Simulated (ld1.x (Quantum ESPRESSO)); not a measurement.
Pseudopotential generation, with input and output: Ho

Holmium (Ho, Z = 67), core [Kr] 4d10, reference valence 4f11 5s2 5p6 5d1 6s1 6p0, valence charge 21. Level asked for: TM potential, PBEsol, scalar-relativistic, made with ld1.x (Quantum ESPRESSO) 7.5.

Input file:
```
 &input
   title='Ho', zed=67., rel=1, dft='PBESOL', iswitch=3,
   config='[Xe] 4f11 5d1 6s1 6p0',
   nld=4, rlderiv=2.70, eminld=-6.0, emaxld=5.0, deld=0.02
 /
 &inputp
   pseudotype=2, tm=.true., lloc=1,
   nlcc=.true.,
   file_pseudopw='Ho.UPF', file_wfcaegen='ae.wfc', file_wfcncgen='nc.wfc', file_beta='beta', file_chi='chi'
 /
4
5S  1  0   2.00   0.00  1.30  1.30  0.0
5D  3  2   1.00   0.00  2.35  2.35  0.0
4F  4  3  11.00   0.00  1.40  1.40  0.0
5P  2  1   6.00   0.00  2.50  2.50  0.0
 &test
   configts(1)='4f11 5s2 5p6 5d1 6s1 6p0'
 /
```

Command:
```bash
ld1.x < Ho.in > Ho.out
```

Output:
```
     Program LD1 v.7.5
     --------------------------- All-electron run ----------------------------

     Ho
     scalar relativistic calculation

     atomic number is 67.00
     dft =PBESOL   lsd =0 sic =0 latt =0  beta=0.20 tr2=1.0E-14
     Exchange-correlation= PBESOL
                           (   1   4  10   8   0   0   0)
     mesh =1265 r(mesh) =  99.01857 a.u. xmin = -7.00 dx = 0.01250
     1 Ry =  13.60569312 eV, c = 137.03599908

     n l     nl                  e(Ry)          e(Ha)          e(eV)
     1 0     1S 1( 2.00)     -4077.5682     -2038.7841    -55478.1414
     2 0     2S 1( 2.00)      -682.0216      -341.0108     -9279.3772
     2 1     2P 1( 6.00)      -604.2445      -302.1223     -8221.1656
     3 0     3S 1( 2.00)      -152.2774       -76.1387     -2071.8395
     3 1     3P 1( 6.00)      -128.5149       -64.2574     -1748.5343
     4 0     4S 1( 2.00)       -30.0237       -15.0118      -408.4931
     4 1     4P 1( 6.00)       -22.2034       -11.1017      -302.0929
     3 2     3D 1(10.00)       -98.3633       -49.1816     -1338.3008
     5 0     5S 1( 2.00)        -3.6550        -1.8275       -49.7291
     5 1     5P 1( 6.00)        -1.8572        -0.9286       -25.2684
     4 2     4D 1(10.00)       -11.6452        -5.8226      -158.4406
     4 3     4F 1(11.00)        -0.1894        -0.0947        -2.5763
     5 2     5D 1( 1.00)        -0.0613        -0.0306        -0.8334
     6 0     6S 1( 1.00)        -0.2690        -0.1345        -3.6596
     6 1     6P 1( 0.00)        -0.0843        -0.0422        -1.1471

     final scf error:  9.1E-15 reached in  32 iterations

     Etot =  -25224.293331 Ry,  -12612.146665 Ha, -343193.994301 eV

     Ekin =   27280.769320 Ry,   13640.384660 Ha,  371173.775531 eV
     Encl =  -61830.993992 Ry,  -30915.496996 Ha, -841253.529748 eV
     Eh   =    9858.257803 Ry,    4929.128901 Ha,  134128.430395 eV
     Exc  =    -532.326462 Ry,    -266.163231 Ha,   -7242.670479 eV

     normalization and overlap integrals

     s(1S/1S) =  1.000000  <r> =   0.0207  <r2> =    0.0006  r(max) =   0.0132
     s(2S/2S) =  1.000000  <r> =   0.0881  <r2> =    0.0092  r(max) =   0.0749
     s(2P/2P) =  1.000000  <r> =   0.0781  <r2> =    0.0074  r(max) =   0.0605
     s(3S/3S) =  1.000000  <r> =   0.2299  <r2> =    0.0604  r(max) =   0.2113
     s(3P/3P) =  1.000000  <r> =   0.2289  <r2> =    0.0607  r(max) =   0.2086
     s(4S/4S) =  1.000000  <r> =   0.5189  <r2> =    0.3040  r(max) =   0.4821
     s(4P/4P) =  1.000000  <r> =   0.5502  <r2> =    0.3445  r(max) =   0.5068
     s(3D/3D) =  1.000000  <r> =   0.2079  <r2> =    0.0507  r(max) =   0.1687
     s(5S/5S) =  1.000000  <r> =   1.2778  <r2> =    1.8414  r(max) =   1.1278
     s(5P/5P) =  1.000000  <r> =   1.5263  <r2> =    2.6623  r(max) =   1.2941
     s(4D/4D) =  1.000000  <r> =   0.5965  <r2> =    0.4132  r(max) =   0.5261
     s(4F/4F) =  1.000001  <r> =   0.8600  <r2> =    1.0503  r(max) =   0.5261
     s(5D/5D) =  1.000000  <r> =   3.9588  <r2> =   21.0274  r(max) =   2.1876
     s(6S/6S) =  1.000000  <r> =   4.1461  <r2> =   19.6747  r(max) =   3.4740
     s(6P/6P) =  1.000000  <r> =   6.1594  <r2> =   44.1985  r(max) =   4.9298

     ------------------------ End of All-electron run ------------------------

     --------------------- Generating NC pseudopotential ---------------------

      Generating local pot.: lloc=1, matching radius rcloc =   2.5000

      Computing core charge for nlcc:

       r > 0.72 : true rho core
       r < 0.72 : rho core = a sin(br)/r    a=  59.78  b=   3.61

      Integrated core pseudo-charge :  17.49

      Wfc   5S  rcut= 1.310  Using Troullier-Martins method

      Wfc   5D  rcut= 2.329  Using Troullier-Martins method

      Wfc   4F  rcut= 1.412  Using Troullier-Martins method

       Warning: n=2, l=0 expected 1 nodes, found 2
       Setting wfc to zero for this iteration
       (This warning will only be printed once per wavefunction)

     ------------------- End of pseudopotential generation -------------------

     --------------------------- All-electron run ----------------------------

     Ho
     scalar relativistic calculation

     atomic number is 67.00
     dft =PBESOL   lsd =0 sic =0 latt =0  beta=0.20 tr2=1.0E-14
     Exchange-correlation= PBESOL
                           (   1   4  10   8   0   0   0)
     mesh =1265 r(mesh) =  99.01857 a.u. xmin = -7.00 dx = 0.01250
     1 Ry =  13.60569312 eV, c = 137.03599908

     n l     nl                  e(Ry)          e(Ha)          e(eV)
     1 0     1S 1( 2.00)     -4077.5682     -2038.7841    -55478.1414
     2 0     2S 1( 2.00)      -682.0216      -341.0108     -9279.3772
     2 1     2P 1( 6.00)      -604.2445      -302.1223     -8221.1656
     3 0     3S 1( 2.00)      -152.2774       -76.1387     -2071.8395
     3 1     3P 1( 6.00)      -128.5149       -64.2574     -1748.5343
     4 0     4S 1( 2.00)       -30.0237       -15.0118      -408.4931
     4 1     4P 1( 6.00)       -22.2034       -11.1017      -302.0929
     3 2     3D 1(10.00)       -98.3633       -49.1816     -1338.3008
     5 0     5S 1( 2.00)        -3.6550        -1.8275       -49.7291
     5 1     5P 1( 6.00)        -1.8572        -0.9286       -25.2684
     4 2     4D 1(10.00)       -11.6452        -5.8226      -158.4406
     4 3     4F 1(11.00)        -0.1894        -0.0947        -2.5763
     5 2     5D 1( 1.00)        -0.0613        -0.0306        -0.8334
     6 0     6S 1( 1.00)        -0.2690        -0.1345        -3.6596
     6 1     6P 1( 0.00)        -0.0843        -0.0422        -1.1471

     final scf error:  9.1E-15 reached in  32 iterations

     Etot =  -25224.293331 Ry,  -12612.146665 Ha, -343193.994301 eV

     Ekin =   27280.769320 Ry,   13640.384660 Ha,  371173.775531 eV
     Encl =  -61830.993992 Ry,  -30915.496996 Ha, -841253.529748 eV
     Eh   =    9858.257803 Ry,    4929.128901 Ha,  134128.430395 eV
     Exc  =    -532.326462 Ry,    -266.163231 Ha,   -7242.670479 eV

     normalization and overlap integrals

     s(1S/1S) =  1.000000  <r> =   0.0207  <r2> =    0.0006  r(max) =   0.0132
     s(2S/2S) =  1.000000  <r> =   0.0881  <r2> =    0.0092  r(max) =   0.0749
     s(2P/2P) =  1.000000  <r> =   0.0781  <r2> =    0.0074  r(max) =   0.0605
     s(3S/3S) =  1.000000  <r> =   0.2299  <r2> =    0.0604  r(max) =   0.2113
     s(3P/3P) =  1.000000  <r> =   0.2289  <r2> =    0.0607  r(max) =   0.2086
     s(4S/4S) =  1.000000  <r> =   0.5189  <r2> =    0.3040  r(max) =   0.4821
     s(4P/4P) =  1.000000  <r> =   0.5502  <r2> =    0.3445  r(max) =   0.5068
     s(3D/3D) =  1.000000  <r> =   0.2079  <r2> =    0.0507  r(max) =   0.1687
     s(5S/5S) =  1.000000  <r> =   1.2778  <r2> =    1.8414  r(max) =   1.1278
     s(5P/5P) =  1.000000  <r> =   1.5263  <r2> =    2.6623  r(max) =   1.2941
     s(4D/4D) =  1.000000  <r> =   0.5965  <r2> =    0.4132  r(max) =   0.5261
     s(4F/4F) =  1.000001  <r> =   0.8600  <r2> =    1.0503  r(max) =   0.5261
     s(5D/5D) =  1.000000  <r> =   3.9588  <r2> =   21.0274  r(max) =   2.1876
     s(6S/6S) =  1.000000  <r> =   4.1461  <r2> =   19.6747  r(max) =   3.4740
     s(6P/6P) =  1.000000  <r> =   6.1594  <r2> =   44.1985  r(max) =   4.9298

     ------------------------ End of All-electron run ------------------------

     Computing logarithmic derivative in   2.68875

       Warning: n=1, l=0 expected 0 nodes, found 1
       Setting wfc to zero for this iteration
       (This warning will only be printed once per wavefunction)

       Warning: n=4, l=3 expected 0 nodes, found 1
       Setting wfc to zero for this iteration
       (This warning will only be printed once per wavefunction)

       Warning: n=2, l=1 expected 0 nodes, found 1
       Setting wfc to zero for this iteration
       (This warning will only be printed once per wavefunction)

       Warning: n=3, l=2 expected 0 nodes, found 1
       Setting wfc to zero for this iteration
       (This warning will only be printed once per wavefunction)

 %%%%%%%%%%%%%%%%%%%%%%%%%%%%%%%%%%%%%%%%%%%%%%%%%%%%%%%%%%%%%%%%%%%%%%%%%%%%%%
     Error in routine run_pseudo (1):
     Errors in PS-KS equation
 %%%%%%%%%%%%%%%%%%%%%%%%%%%%%%%%%%%%%%%%%%%%%%%%%%%%%%%%%%%%%%%%%%%%%%%%%%%%%%

     stopping ...
```

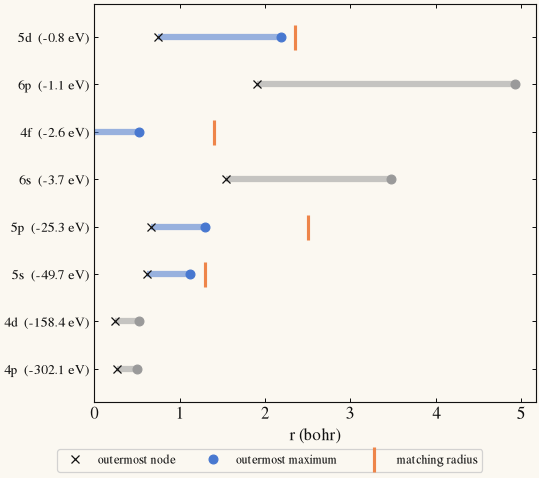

Fig. 1: Outer shells of the all-electron reference atom: each bar runs from the outermost node (or the nucleus) to the outermost maximum of u(r); the tick is the radius chosen for the pseudo-wave. Shells without a tick have no pseudo-wave of their own. Levels, nodes and maxima are from ld1.x, scalar-relativistic.

- Radii against the shells: 5s: 1.30 bohr, outside the maximum; 5p: 2.50 bohr, outside the maximum; 4f: 1.40 bohr, outside the maximum; 5d: 2.35 bohr, outside the maximum.

What the run reported:

| quantity | value |
| --- | --- |
| outcome | ended with an error |
| hardware | 1 CPU thread, shared host |
| wall time | 2.8 s |

What went wrong:

The generator stopped with the message “run_pseudo: Errors in PS-KS equation”. In words: the pseudo-atom solver did not find the valence states with the expected number of nodes, which is the usual sign of a ghost state.
